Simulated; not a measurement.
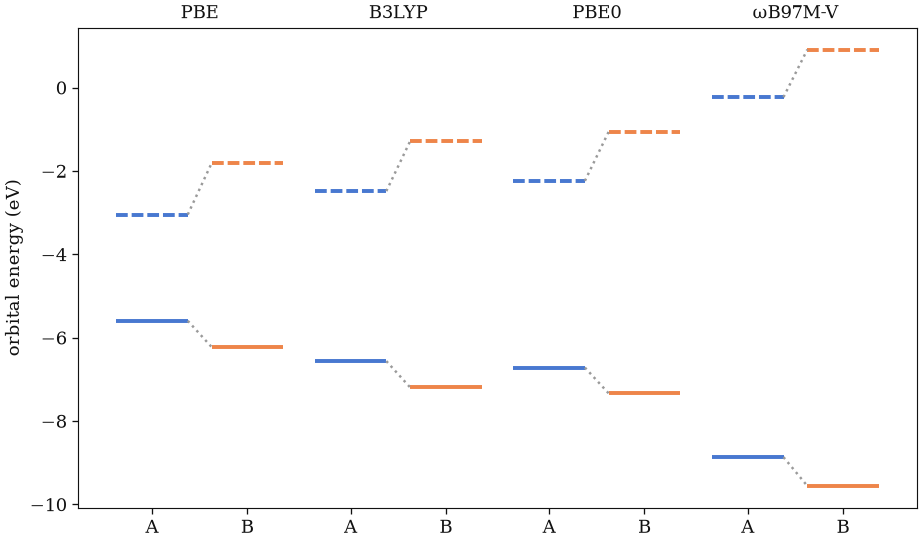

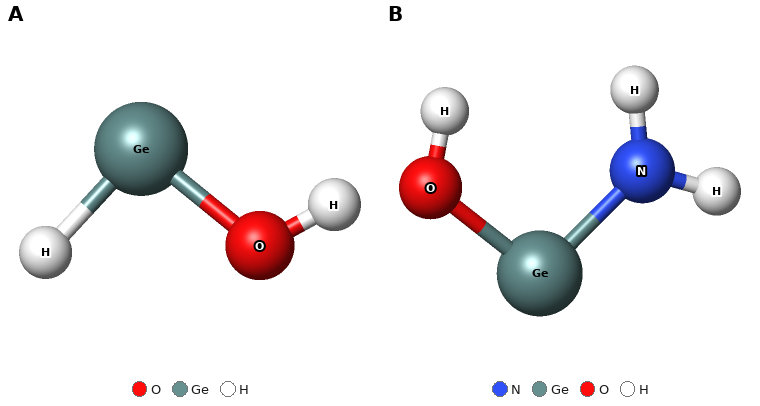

One change: A, GeH₂O (SMILES [OH][GeH]), becomes B, GeNH₃O (SMILES [NH2][Ge][OH]). H on Ge is replaced by NH₂. HOMO (solid) and LUMO (dashed) computed in def2-TZVPP at PBE0-D4/def2-TZVP geometries, both minima by their frequencies, gas phase. Empty levels above zero depend strongly on the basis.

What does the change do to HOMO and LUMO?

Answer. PBE: the HOMO falls by 0.63 eV, the LUMO rises by 1.23 eV, and the separation goes from 2.55 to 4.41 eV. B3LYP: the HOMO falls by 0.63 eV, the LUMO rises by 1.20 eV, and the separation goes from 4.08 to 5.91 eV. PBE0: the HOMO falls by 0.62 eV, the LUMO rises by 1.18 eV, and the separation goes from 4.48 to 6.28 eV. ωB97M-V: the HOMO falls by 0.69 eV, the LUMO rises by 1.14 eV, and the separation goes from 8.64 to 10.47 eV.

Do the functionals agree on the effect?

Answer. They agree on the direction for both levels; the HOMO shift lies between −0.69 and −0.62 eV and the LUMO shift between 1.14 and 1.23 eV, while the separations themselves differ by up to 6.1 eV between functionals.
